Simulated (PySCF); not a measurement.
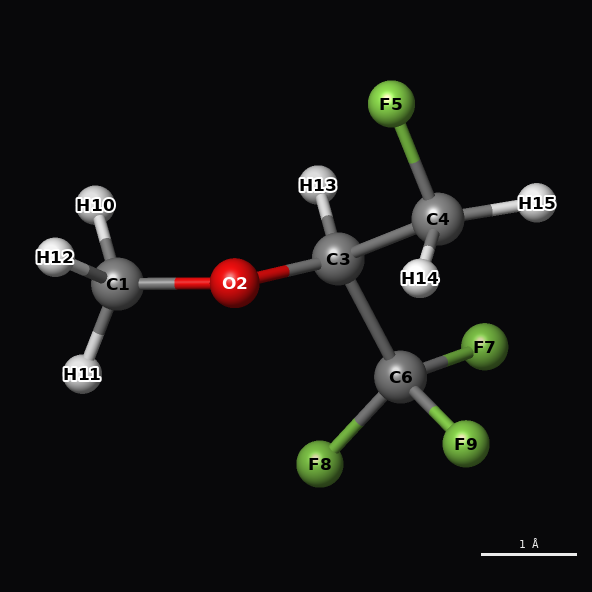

The atoms are numbered. Geometry: a frame of a GFN2-xTB molecular-dynamics simulation, not a minimum.

> What is the geometry at C1?

C1 has 4 neighbours (O2 at 1.37, H10 at 1.13, H11 at 1.09, H12 at 1.12 Å); the arrangement is tetrahedral.

> Describe the coordination of atom 6.

C6 has 4 neighbours (C3 at 1.58, F7 at 1.32, F8 at 1.39, F9 at 1.32 Å); the arrangement is tetrahedral.

> How are the neighbours of atom 4 arranged?

C4 has 4 neighbours (C3 at 1.58, F5 at 1.44, H14 at 1.09, H15 at 1.12 Å); the arrangement is tetrahedral.

> What is the geometry at C3?

C3 has 4 neighbours (O2 at 1.38, C4 at 1.58, C6 at 1.58, H13 at 1.13 Å); the arrangement is tetrahedral.

> What is the dihedral angle C1–O2–C3–C6?

88° in size, that is about perpendicular.

The PBE0/pcSseg-1 NMR shielding run behind this (15 atoms in its input) took 54 s on one thread (processor not recorded).
